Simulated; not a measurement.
**C$_{2}$H$_{10}$O$_{2}$Si$_{2}$ (SMILES CCO[SiH2]O[SiH3]): density, localisation and related maps**

Input file:

```
crystal:
  periodic: [false, false, false]
  atoms:
    - { symbol: C, position_ang: [-2.5285, -1.0841, 0.2226] }
    - { symbol: C, position_ang: [-1.5126, -0.1376, -0.3921] }
    - { symbol: O, position_ang: [-0.7338, 0.4227, 0.6583] }
    - { symbol: Si, position_ang: [0.472, 1.4956, 0.2653] }
    - { symbol: O, position_ang: [1.7017, 0.7176, -0.5119] }
    - { symbol: Si, position_ang: [2.9563, -0.29, -0.1395] }
    - { symbol: H, position_ang: [-3.1534, -1.5405, -0.5502] }
    - { symbol: H, position_ang: [-3.1731, -0.5516, 0.9298] }
    - { symbol: H, position_ang: [-2.0251, -1.8777, 0.7846] }
    - { symbol: H, position_ang: [-2.0406, 0.6518, -0.9413] }
    - { symbol: H, position_ang: [-0.8755, -0.6967, -1.0889] }
    - { symbol: H, position_ang: [-0.0868, 2.5356, -0.6293] }
    - { symbol: H, position_ang: [0.9844, 2.1374, 1.4972] }
    - { symbol: H, position_ang: [3.8416, 0.3576, 0.8588] }
    - { symbol: H, position_ang: [2.4355, -1.5674, 0.4046] }
    - { symbol: H, position_ang: [3.7378, -0.5728, -1.368] }
basis:
  gaussian:
    orbitals: "6-31G*"
hamiltonian:
  xc: b3lyp
output:
  orbitals: {}
  forces: true
```

Not at a stationary point (largest force 0.6 eV/Å).

All numbers below come from SCF B3LYP, Gaussian basis.

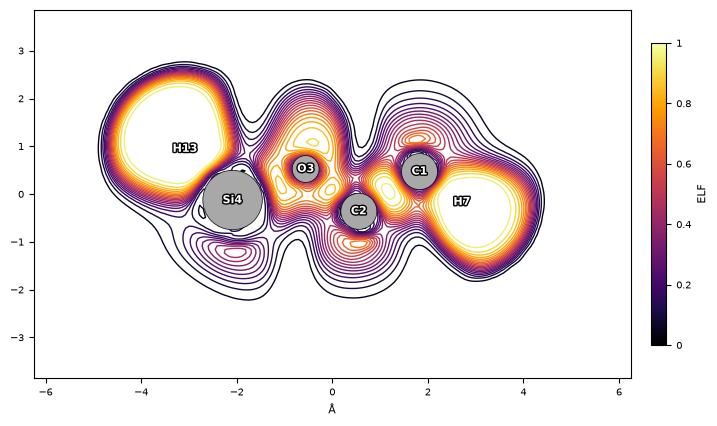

Figure 1. ELF on the plane of atoms C2, C1 and H7. Grey discs cover the atomic cores.

Q: Describe what can be read from this map.

A: The plane passes through C, O, Si and H nuclei. C–O (1.42 Å): the ELF peaks at about 0.85 between the atoms; a polar covalent bond. C–C (1.52 Å): the ELF peaks at about 0.95 between the atoms, as expected for a covalent bond. Si–O (1.66 Å): the ELF peaks at about 0.85 between the atoms, as expected for a polar covalent bond. C–H (1.09 Å): the ELF climbs to about 1 towards the hydrogen, as it does in any bond to H: an ordinary covalent bond to hydrogen. Si–H (1.48 Å): the ELF climbs to about 1 towards the hydrogen. The ELF also peaks beside O3, away from the bonds: lone-pair regions.

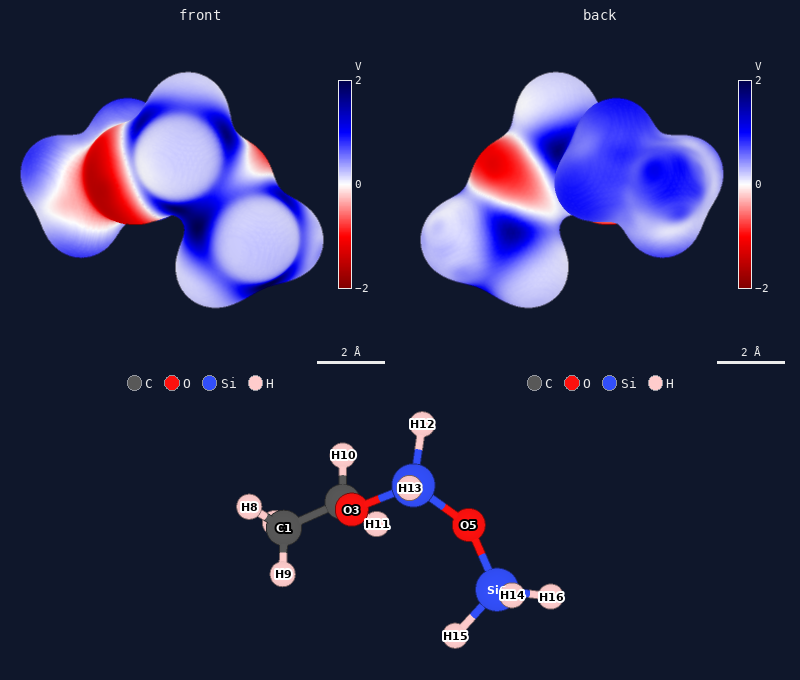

Figure 2. The molecular electrostatic potential painted on the density surface at 0.004 e/bohr³, seen from the front and from behind; red is negative and blue positive. The bare structure is drawn below in the same view.

Q: Where is the surface potential most negative and most positive?

A: The most negative region (about −1.5 V, or −35 kcal/mol for a unit charge) lies over O3, the most positive (about +1.9 V, or +44 kcal/mol for a unit charge) over Si4 and Si6. O3 is a likely acceptor of a hydrogen bond.

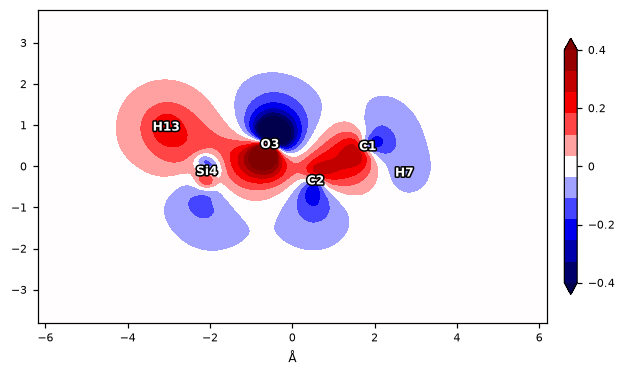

Figure 3. The HOMO−1 on the plane of atoms C2, C1 and H7 (values in Å⁻³ᐟ²; the overall sign is arbitrary).

Q: Describe this orbital and give its energy.

A: It lies mainly on O3 (about 30 %), O5 (about 15 %), Si4 (about 10 %) and H12 (about 10 %). Its energy is −8.22 eV.

The run behind this (16 atoms in its input) took 5.2 s of wall time on one thread of AMD EPYC 9B14 (Zen 4). The host was shared with other jobs. The program was a development build.
